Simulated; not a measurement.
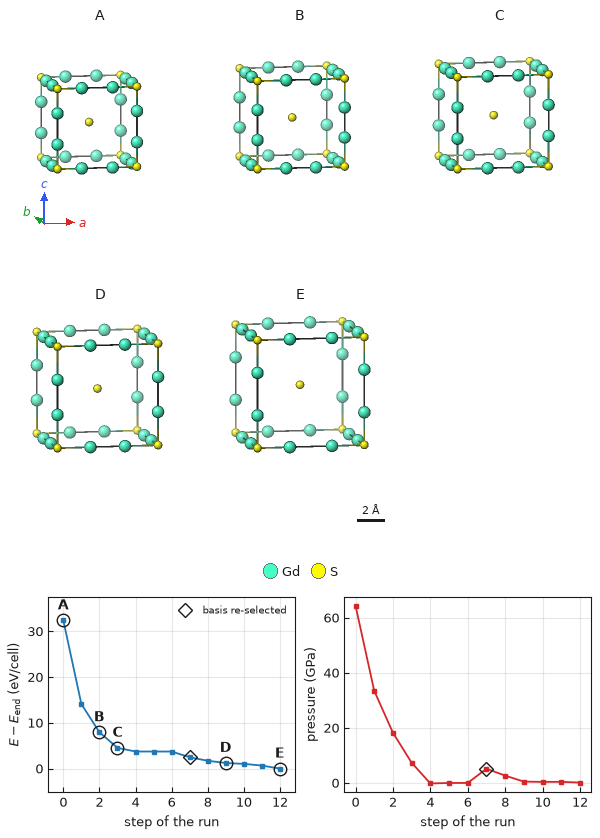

Frames of a relaxation of crystalline Gd3S (a generated structure, set up in Pm-3m) (coarse preliminary run), marked on the history of the run. The picture is a ball-and-stick view of the cell of the calculation, seen slightly off an axis.

Computed with DFT PBE, scalar-relativistic, plane waves, PAW. Settings: plane-wave cutoff 420 eV; k-point mesh 4 × 4 × 4; occupations gaussian; smearing width 0.1 eV; collinear spin; cell and atoms relaxed; force threshold 0.04 eV/Å; at most 70 steps.

Describe the path.

The run was cut off at its time limit before the relaxation converged, so the last structure is only a point on the way. The largest moves relative to the cell, 0.024 Å, are those of Gd atoms. S stays in place. The drawn cell changes as follows: a = b = c 6.169 → 8.299 Å (+34.5 %); the volume changes by +143.4 %. Among the contacts that change: Gd–Gd 2.666 → 3.553 Å, Gd–Gd 2.399 → 3.275 Å, Gd–S 1.885 → 2.512 Å. The space group stays Pm-3m (No. 221). Over 11 accepted moves (12 points after the start) the energy falls by 32.381 eV per cell of the calculation. Largest force component: 18 eV/Å at the start, 0.7 eV/Å at the end. The pressure goes from 64.40 to 0.14 GPa. At 1 point the geometry stayed and the basis and grid were re-selected for the new cell (energy shift of 1.251 eV per cell of the calculation at most each time). The run took 34 min on 1 thread of Arm Neoverse N1, with other jobs on the host, peak memory 1.1 GiB. Energy changes below include the shifts from bases selected anew. From step 0 to 2: Gd atoms move most (0.16 Å), volume +32.2 %, energy −24.440 eV per cell of the calculation. From step 2 to 3: volume +13.9 %, energy −3.396 eV per cell of the calculation. From step 3 to 9: Gd atoms move most (0.02 Å), volume +34.5 %, energy −3.317 eV per cell of the calculation. From step 9 to 12: Gd atoms move most (0.21 Å), volume +20.2 %, energy −1.227 eV per cell of the calculation.
